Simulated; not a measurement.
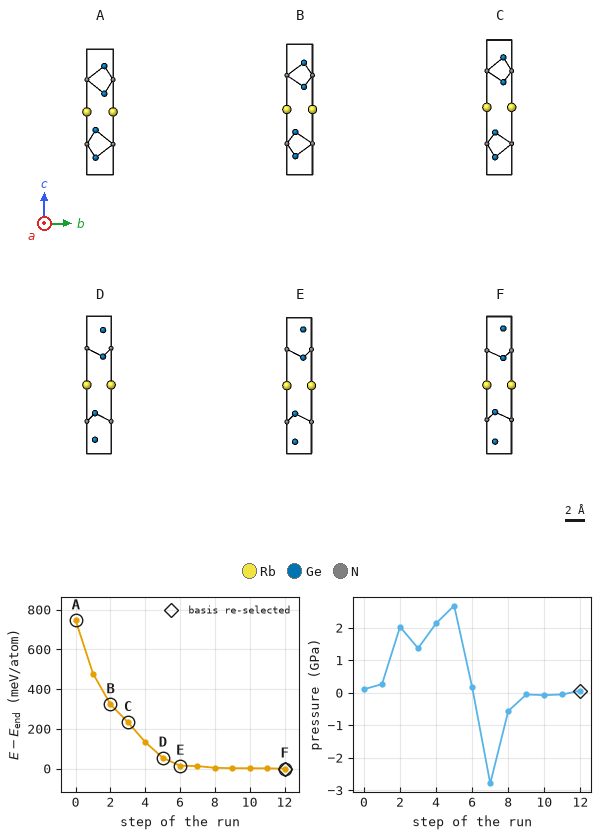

Frames of a relaxation of crystalline RbGe4N2 (a generated structure, set up in P-3m1) (coarse preliminary run), marked on the history of the run. Style: ball-and-stick. Shown: the cell of the calculation, along the a axis.

Computed with DFT PBE, scalar-relativistic, plane waves, PAW.

Input
```yaml
crystal:
  lattice:
    - [3.31996593, 0.0, 0.0]
    - [-1.65998297, 2.87517484, 0.0]
    - [0.0, 0.0, 13.7562128]
  atoms:
    - { symbol: Rb, position: [0.0, 0.0, 0.5] }
    - { symbol: Ge, position: [0.66666667, 0.33333333, 0.355272] }
    - { symbol: Ge, position: [0.33333333, 0.66666667, 0.644728] }
    - { symbol: Ge, position: [0.33333333, 0.66666667, 0.86520803] }
    - { symbol: Ge, position: [0.66666667, 0.33333333, 0.13479197] }
    - { symbol: "N", position: [0.0, 0.0, 0.24274001] }
    - { symbol: "N", position: [0.0, 0.0, 0.75725999] }
basis:
  ecutwfc: 420
kpoints:
  mp_grid: { grid: [6, 6, 2] }
hamiltonian:
  xc: pbe
scf:
  occupations: { method: gaussian, width: 0.1 }
  lower_state_search: "off"
output:
  forces: true
  stress: true
  eigenvalues: true
relax:
  adjacent_minimum: "off"
  f_tol: 0.04
  max_steps: 70
  cell: { stress_tol: 0.4 }
```

Launched with:
```bash
dft run input.yaml --threads 1 --pin off --max-ram 2048MiB --backend cpu --events-out ev --progress --plain --runs-dir out
```

Describe the path.

The largest moves relative to the cell, 0.79 Å, are those of Ge2 and Ge3. Ge2 goes along −c. By element the largest moves are Ge 0.79 Å, N 0.08 Å. Rb stays in place. The volume changes by −3.4 %, with a = b 3.320 → 3.120 Å (−6.0 %), c 13.756 → 15.037 Å (+9.3 %). Near-neighbour distances that change, for instance: Rb1–Ge2 2.764 → 3.467 Å, Ge4–N7 2.425 → 3.009 Å, Ge2–N6 2.464 → 1.982 Å, Rb1–N6 3.539 → 3.790 Å. The space group stays P-3m1 (No. 164). After 11 accepted moves (12 points after the start) the energy has fallen by 746 meV per atom. Largest force component: 5.4 eV/Å at the start, 0.022 eV/Å at the end. Pressure: 0.11 GPa at the start and 0.07 GPa at the end. The SCF was repeated once at an unchanged geometry on a basis and grid sized afresh for the cell, which shifted the energy by 1.4 meV per atom at most. The run took 2.5 min on 1 thread of Arm Neoverse N1, on a shared host, peak memory 0.48 GiB. Energy changes below include the shifts from bases selected anew. From step 0 to 2: Ge atoms move most (0.40 Å), volume −0.8 %, energy −422 meV per atom. From step 2 to 3: Ge atoms move most (0.21 Å), volume −3.0 %, energy −89.8 meV per atom. From step 3 to 5: Ge atoms move most (0.43 Å), volume −2.6 %, energy −179 meV per atom. From step 5 to 6: Ge atoms move most (0.21 Å), volume +1.5 %, energy −40.7 meV per atom. From step 6 to 12: N atoms move most (0.22 Å), volume +1.6 %, energy −14.4 meV per atom.

```
step  E − E(0), meV/atom  largest force component, eV/Å  pressure, GPa  volume, Å³/atom                      note
   0                0.00                         5.3629           0.11           18.759                          
   1             -267.81                         2.9405           0.27           18.862                          
   2             -422.28                         0.7440           2.03           18.605                          
   3             -512.04                         0.9905           1.37           18.039                          
   4             -612.42                         1.4585           2.14           17.673                          
   5             -690.82                         1.1034           2.68           17.567                          
   6             -731.50                         0.4998           0.17           17.835                          
   7             -733.09                         0.1452          -2.79           18.961                          
   8             -741.72                         0.2472          -0.56           18.161                          
   9             -743.67                         0.0709          -0.05           18.084                          
  10             -743.90                         0.1012          -0.07           18.073                          
  11             -744.41                         0.0191          -0.05           18.112                          
  12             -745.86                         0.0216           0.07           18.112  same geometry, new basis
```
